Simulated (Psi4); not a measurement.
# CH6Sn: single-point calculation (part 1 of 2)

System: CH6Sn.
Method: B3LYP/def2-TZVP, UKS, dispersion D3(BJ), core potentials def2 (Psi4 1.11).

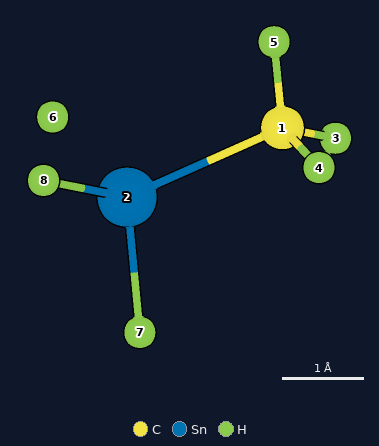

*The structure as given in the input (ball-and-stick view, seen at a tilt; atoms are numbered from 1 in the order of the input). Sticks mark near contacts.*

### The input (calc.in)
```
memory 1.6 GB

molecule mol {
  0 1
  C      1.422267     0.002645     0.039274
  Sn    -0.591633    -0.693855     0.231974
  H      1.628267     0.262945    -0.998926
  H      2.117067    -0.775955     0.353874
  H      1.572367     0.884445     0.662174
  H     -2.012000     0.886800    -0.417500
  H     -0.828933    -2.081155    -0.737926
  H     -0.920933    -1.096255     1.860274
  symmetry c1
}

set basis def2-TZVP
set reference uks
set guess_mix true

set reference uhf
set stability_analysis follow
set max_attempts 5
energy('scf')
set reference uks
set stability_analysis none
set guess read
set guess_mix false

energy_value, wavefunction = energy('b3lyp-d3bj2b', return_wfn=True)
print_variables()
```

Command:
```bash
psi4 -i calc.in -o calc.out -n 1
```

### What the program printed
```
Psi4 1.11 release

   => Loading Basis Set <=

    Name: DEF2-TZVP
    Role: ORBITAL
    Keyword: BASIS

    !!!  WARNING: ECP capability is in beta. Please check occupations closely.  !!!

         ---------------------------------------------------------
                                   SCF
                              UHF Reference
                        1 Threads,   1525 MiB Core
         ---------------------------------------------------------

  ==> Geometry <==

    Molecular point group: c1
    Full point group: C1

    Geometry (in Angstrom), charge = 0, multiplicity = 1:

       Center              X                  Y                   Z               Mass
    ------------   -----------------  -----------------  -----------------  -----------------
         C            1.801413120919     0.619518634911    -0.171043355170    12.000000000000
         SN          -0.212486879081    -0.076981365089     0.021656644830   119.902201630000
         H            2.007413120919     0.879818634911    -1.209243355170     1.007825032230
         H            2.496213120919    -0.159081365089     0.143556644830     1.007825032230
         H            1.951513120919     1.501318634911     0.451856644830     1.007825032230
         H           -1.632853879081     1.503673634911    -0.627817355170     1.007825032230
         H           -0.449786879081    -1.464281365089    -0.948243355170     1.007825032230
         H           -0.541786879081    -0.479381365089     1.649956644830     1.007825032230

  Running in c1 symmetry.

  Rotational constants: A =      1.32286  B =      0.22880  C =      0.22340 [cm^-1]
  Rotational constants: A =  39658.46583  B =   6859.26499  C =   6697.42630 [MHz]
  Nuclear repulsion =   78.712805728828840

  Charge       = 0
  Multiplicity = 1
  Electrons    = 34
  Nalpha       = 17
  Nbeta        = 17

  ==> Algorithm <==

  SCF Algorithm Type is DF.
  DIIS enabled.
  MOM disabled.
  Fractional occupation disabled.
  Guess Type is SAD.
  Energy threshold   = 1.00e-06
  Density threshold  = 1.00e-06
  Integral threshold = 1.00e-12

  ==> Primary Basis <==

  Basis Set: DEF2-TZVP
    Blend: DEF2-TZVP
    Number of shells: 51
    Number of basis functions: 117
    Number of Cartesian functions: 131
    Spherical Harmonics?: true
    Max angular momentum: 3

  Core potential: DEF2-TZVP
    Number of shells: 4
    Number of ECP primitives: 18
    Number of ECP core electrons: 28
    Max angular momentum: 3

   => Loading Basis Set <=

    Name: (DEF2-TZVP AUX)
    Role: JKFIT
    Keyword: DF_BASIS_SCF

  ==> Integral Setup <==

  DFHelper Memory: AOs need 0.045 GiB; user supplied 1.118 GiB.
  SCF_SUBTYPE=INCORE selected. In-core MEM_DF algorithm will be used.
  Using in-core AOs.

  ==> MemDFJK: Density-Fitted J/K Matrices <==

    J tasked:                   Yes
    K tasked:                   Yes
    wK tasked:                   No
    Memory [MiB]:              1144
    Algorithm:                 Core
    Schwarz Cutoff:           1E-12
    Mask sparsity (%):       0.5114
    Fitting Condition:        1E-10

   => Auxiliary Basis Set <=

  Basis Set: (DEF2-TZVP AUX)
    Blend: DEF2-UNIVERSAL-JKFIT
    Number of shells: 107
    Number of basis functions: 401
    Number of Cartesian functions: 518
    Spherical Harmonics?: true
    Max angular momentum: 5

  Minimum eigenvalue in the overlap matrix is 1.1153950579E-03.
  Reciprocal condition number of the overlap matrix is 1.6108572182E-04.
    Using symmetric orthogonalization.

  ==> Pre-Iterations <==

  SCF Guess: Superposition of Atomic Densities via on-the-fly atomic UHF (no occupation information).

 WARNING: Atomic UHF is not converging! Try casting from a smaller basis or call Rob at CCMST.
   -------------------------
    Irrep   Nso     Nmo
   -------------------------
     A        117     117
   -------------------------
    Total     117     117
   -------------------------

  ==> Iterations <==

                           Total Energy        Delta E     RMS |[F,P]|

   @DF-UHF iter SAD:  -252.70593827091275   -2.52706e+02   0.00000e+00
  Mixing beta HOMO/LUMO orbitals (17,18)
   @DF-UHF iter   1:  -254.52023390793121   -1.81430e+00   4.49634e-03 DIIS/ADIIS
   @DF-UHF iter   2:  -254.20265362724675    3.17580e-01   5.12308e-03 DIIS/ADIIS
   @DF-UHF iter   3:  -254.51063222637120   -3.07979e-01   4.45475e-03 DIIS/ADIIS
   @DF-UHF iter   4:  -254.64299772350279   -1.32365e-01   7.57878e-04 DIIS/ADIIS
   @DF-UHF iter   5:  -254.65739793955450   -1.44002e-02   2.73484e-04 DIIS/ADIIS
   @DF-UHF iter   6:  -254.65920193712867   -1.80400e-03   1.22791e-04 DIIS/ADIIS
   @DF-UHF iter   7:  -254.65959233676563   -3.90400e-04   6.65272e-05 DIIS
   @DF-UHF iter   8:  -254.65975022650903   -1.57890e-04   3.41361e-05 DIIS
   @DF-UHF iter   9:  -254.65981791034591   -6.76838e-05   2.33405e-05 DIIS
   @DF-UHF iter  10:  -254.65986498099409   -4.70706e-05   1.87345e-05 DIIS
   @DF-UHF iter  11:  -254.65990911852651   -4.41375e-05   1.49836e-05 DIIS
   @DF-UHF iter  12:  -254.65995386562363   -4.47471e-05   1.06193e-05 DIIS
   @DF-UHF iter  13:  -254.65998435885405   -3.04932e-05   4.78933e-06 DIIS
   @DF-UHF iter  14:  -254.65998885298228   -4.49413e-06   1.91525e-06 DIIS
   @DF-UHF iter  15:  -254.65998918283572   -3.29853e-07   8.73397e-07 DIIS
  Energy and wave function converged.

    Wavefunction stable under totally symmetric rotations.
    Lowest totally symmetric eigenvalue: 0.031481
    Lowest UHF->UHF stability eigenvalues:
       A 0.031481

    Stability analysis over.

  ==> Post-Iterations <==

   @Spin Contamination Metric:   8.856718736E-08
   @S^2 Expected:                0.000000000E+00
   @S^2 Observed:                8.856718736E-08
   @S   Expected:                0.000000000E+00
   @S   Observed:                0.000000000E+00

    Orbital Energies [Eh]
    ---------------------

    Alpha Occupied:

       1A    -11.229627     2A     -5.868054     3A     -4.058391
       4A     -4.057044     5A     -4.056156     6A     -1.326667
       7A     -1.326214     8A     -1.324443     9A     -1.320168
      10A     -1.320046    11A     -0.941863    12A     -0.644104
      13A     -0.569067    14A     -0.568327    15A     -0.446216
      16A     -0.423216    17A     -0.378141

    Alpha Virtual:

      18A      0.085157    19A      0.087845    20A      0.117970
      21A      0.133027    22A      0.167542    23A      0.186760
      24A      0.195995    25A      0.228350    26A      0.232596
      27A      0.264150    28A      0.290352    29A      0.290356
      30A      0.313375    31A      0.371882    32A      0.372478
      33A      0.409309    34A      0.428404    35A      0.430465
      36A      0.499224    37A      0.520360    38A      0.570479
      39A      0.611969    40A      0.620079    41A      0.635061
      42A      0.639883    43A      0.766944    44A      0.809301
      45A      0.812653    46A      0.873646    47A      0.889855
      48A      0.896806    49A      0.910268    50A      0.994454
      51A      1.047219    52A      1.101651    53A      1.149091
      54A      1.150245    55A      1.178602    56A      1.236624
      57A      1.260837    58A      1.261008    59A      1.372462
      60A      1.375754    61A      1.412091    62A      1.412749
      63A      1.517980    64A      1.739663    65A      1.790506
      66A      1.795511    67A      1.798344    68A      1.830891
      69A      1.839381    70A      1.904352    71A      1.957258
      72A      1.981195    73A      2.003423    74A      2.090846
      75A      2.118852    76A      2.159714    77A      2.181115
      78A      2.310222    79A      2.422480    80A      2.442970
      81A      2.456337    82A      2.532104    83A      2.547993
      84A      2.653931    85A      2.654072    86A      2.663761
      87A      2.686422    88A      2.697979    89A      2.726580
      90A      2.733087    91A      2.795856    92A      2.829120
      93A      2.872224    94A      2.874087    95A      2.913249
      96A      3.104220    97A      3.126628    98A      3.155685
      99A      3.431480   100A      3.433023   101A      3.508848
     102A      3.583640   103A      3.598235   104A      3.665585
     105A      3.823424   106A      3.857153   107A      3.858490
     108A      4.135141   109A      4.587554   110A      4.590407
     111A      4.760469   112A     23.224284   113A     36.998799
     114A     37.465914   115A     37.525822   116A     37.698625
     117A    114.101628

    Beta Occupied:

       1A    -11.229608     2A     -5.868053     3A     -4.058388
       4A     -4.057042     5A     -4.056158     6A     -1.326666
       7A     -1.326214     8A     -1.324442     9A     -1.320168
      10A     -1.320045    11A     -0.941824    12A     -0.644099
      13A     -0.569055    14A     -0.568312    15A     -0.446235
      16A     -0.423195    17A     -0.378173

    Beta Virtual:

      18A      0.085146    19A      0.087850    20A      0.117970
      21A      0.133028    22A      0.167543    23A      0.186761
      24A      0.195994    25A      0.228352    26A      0.232598
      27A      0.264159    28A      0.290358    29A      0.290361
      30A      0.313380    31A      0.371880    32A      0.372477
      33A      0.409300    34A      0.428399    35A      0.430466
      36A      0.499228    37A      0.520363    38A      0.570473
      39A      0.611972    40A      0.620077    41A      0.635070
      42A      0.639885    43A      0.766933    44A      0.809306
      45A      0.812660    46A      0.873652    47A      0.889858
      48A      0.896811    49A      0.910273    50A      0.994453
      51A      1.047221    52A      1.101656    53A      1.149100
      54A      1.150252    55A      1.178610    56A      1.236628
      57A      1.260843    58A      1.261014    59A      1.372463
      60A      1.375754    61A      1.412095    62A      1.412752
      63A      1.517992    64A      1.739677    65A      1.790494
      66A      1.795495    67A      1.798332    68A      1.830890
      69A      1.839376    70A      1.904342    71A      1.957252
      72A      1.981187    73A      2.003416    74A      2.090840
      75A      2.118848    76A      2.159714    77A      2.181115
      78A      2.310218    79A      2.422475    80A      2.442969
      81A      2.456337    82A      2.532097    83A      2.547986
      84A      2.653927    85A      2.654065    86A      2.663755
      87A      2.686420    88A      2.697977    89A      2.726577
      90A      2.733088    91A      2.795857    92A      2.829120
      93A      2.872229    94A      2.874091    95A      2.913239
      96A      3.104215    97A      3.126622    98A      3.155688
      99A      3.431506   100A      3.433048   101A      3.508858
     102A      3.583652   103A      3.598246   104A      3.665596
     105A      3.823437   106A      3.857165   107A      3.858501
     108A      4.135147   109A      4.587562   110A      4.590414
     111A      4.760476   112A     23.224298   113A     36.998799
     114A     37.465916   115A     37.525823   116A     37.698624
     117A    114.101628

    Final Occupation by Irrep:
              A
    DOCC [    17 ]
    SOCC [     0 ]
    NA   [    17 ]
    NB   [    17 ]

  @DF-UHF Final Energy:  -254.65998918283572

   => Energetics <=

    Nuclear Repulsion Energy =             78.7128057288288403
    One-Electron Energy =                -587.0301363040127853
    Two-Electron Energy =                 253.6573413923482576
    Total Energy =                       -254.6599891828357158

  UHF NO Occupations:
  HONO-2 :   15  A 2.0000000
  HONO-1 :   16  A 2.0000000
  HONO-0 :   17  A 2.0000000
  LUNO+0 :   18  A 0.0000000
  LUNO+1 :   19  A 0.0000000
  LUNO+2 :   20  A 0.0000000
  LUNO+3 :   21  A 0.0000000

Computation Completed

Properties will be evaluated at   0.000000,   0.000000,   0.000000 [a0]

Properties computed using the SCF density matrix

 Multipole Moments:

 ------------------------------------------------------------------------------------
     Multipole            Electronic (a.u.)      Nuclear  (a.u.)        Total (a.u.)
 ------------------------------------------------------------------------------------

 L = 1.  Multiply by 2.5417464519 to convert [e a0] to [Debye]
 Dipole X            :        -18.1848395           18.8301365            0.6452970
 Dipole Y            :         -7.4439614            7.1915202           -0.2524412
 Dipole Z            :          2.1777761           -2.0593254            0.1184507
 Magnitude           :                                                    0.7029689

 ------------------------------------------------------------------------------------

	total time  =          6 seconds =       0.10 minutes

   => Loading Basis Set <=

    Name: DEF2-TZVP
    Role: ORBITAL
    Keyword: BASIS

    !!!  WARNING: ECP capability is in beta. Please check occupations closely.  !!!

   => B3LYP-D3(BJ): Empirical Dispersion <=

        s6 =       1.000000
        s8 =       1.988900
        a1 =       0.398100
        a2 =       4.421100

         ---------------------------------------------------------
                                   SCF
                              UKS Reference
                        1 Threads,   1525 MiB Core
         ---------------------------------------------------------

  ==> Geometry <==

    Molecular point group: c1
    Full point group: C1

    Geometry (in Angstrom), charge = 0, multiplicity = 1:
```

Run time: the Psi4 run behind this (8 atoms in its input) took 23 s (wall time) on one thread of Intel Xeon Platinum 8259CL (Skylake/Cascade Lake). The host was shared with other jobs, which can slow a run.
